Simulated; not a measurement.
AlO2P (SMILES [O]1[Al]2[O][P]12)

```yaml
atoms:
  - { symbol: Al, position_ang: [-0.7319, 1.5502, 2.8068] }
  - { symbol: O, position_ang: [0.5603, 2.5289, 1.5732] }
  - { symbol: O, position_ang: [-0.9522, 0.8041, 0.9244] }
  - { symbol: P, position_ang: [0.1136, 1.7337, 0.3488] }
```

Geometry: PBE0-D4/def2-TZVP.

The calculation used an electronic-structure code, isolated molecule in a Gaussian basis; Kohn-Sham density functional theory, functional PBE0.

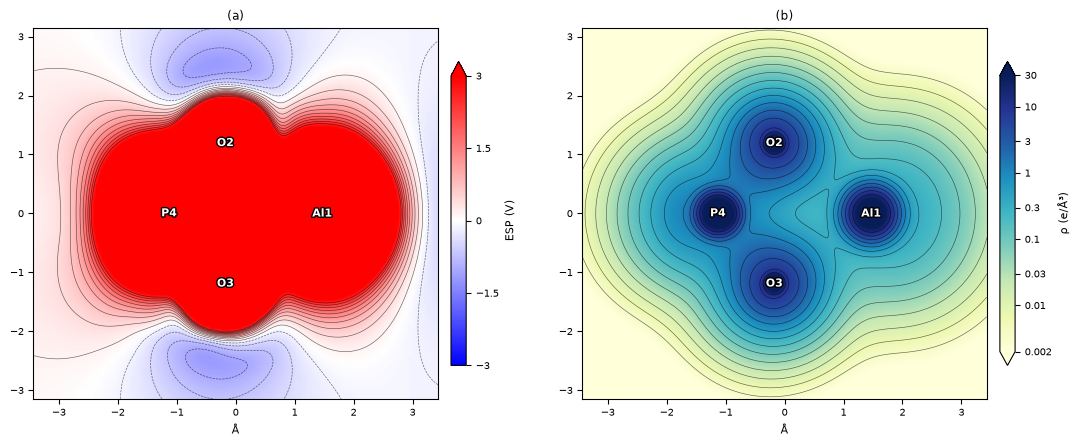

Figure 1. (a) electrostatic potential; (b) electron density on the molecular plane.

Describe what can be read from this map.

Answer. The section cuts through Al, O and P sites.
P–O (1.53 Å): ρ is about 1.8 e/Å³ halfway.
Al–O (2.04 Å): ρ is about 0.44 e/Å³ halfway.
Al–P (2.61 Å): the density is about 0.34 e/Å³ at the midpoint, with its minimum of 0.25 e/Å³ about 0.9 Å from Al.
In this plane, outside the dense part of the molecule, the potential is most negative (−1.2 V) near O2 and O3.

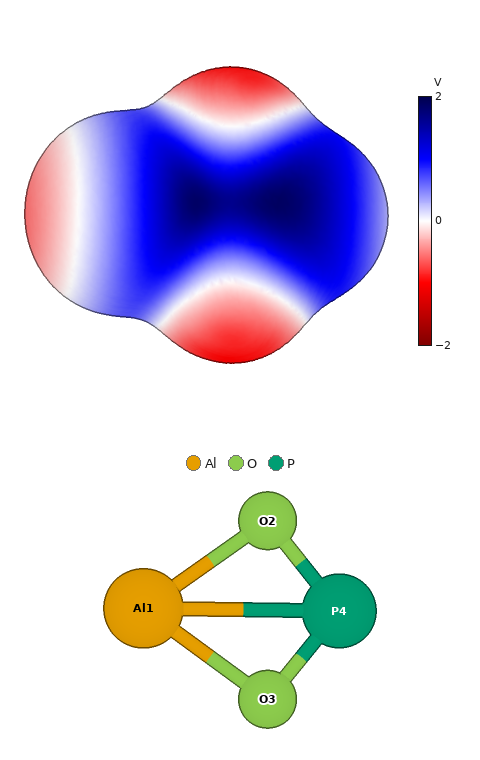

Figure 2. The molecular electrostatic potential painted on the density surface at 0.002 e/bohr³, seen across its widest extent; the colour scale runs from red (negative) to blue (positive). The bare structure is drawn below in the same view.

Describe the electrostatic potential map.

Answer. The most negative region (about −1.0 V) lies over O2 and O3, the most positive (about +1.8 V) over Al1 and P4.

What dipole moment does the calculation give?

Answer. Its dipole moment is 1.35 D.

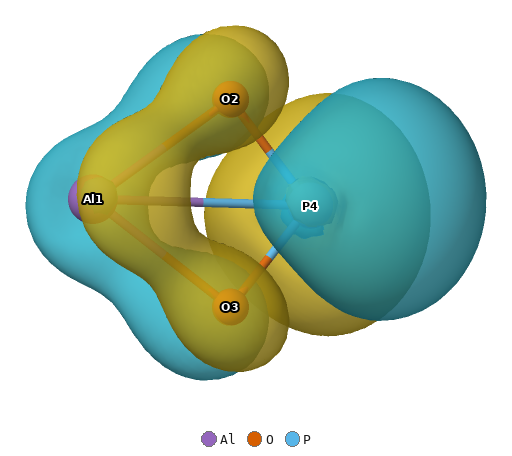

Figure 3. One frontier orbital at ±0.08 Å⁻³ᐟ² (yellow and cyan are the two phases), seen at a tilt.

Which orbital is it: HOMO or LUMO?

Answer. The LUMO, at −2.74 eV. Its weight (Hirshfeld) is mainly on P4 (about 70 %), O2 (about 10 %), O3 (about 10 %) and Al1 (about 10 %); it changes sign across the molecular plane (π type); π-bonding across Al1–O2 and Al1–O3.

Time and hardware: the run behind this (4 atoms in its input) needed 2.2 s (wall time) on 2 threads of Intel Xeon 6975P-C (Granite Rapids). The command was `dft run input.yaml --threads 2 --pin off --max-ram 4350MiB --events-out events.jsonl --progress --plain --runs-dir runs`. The host was shared, and the program was a development build.
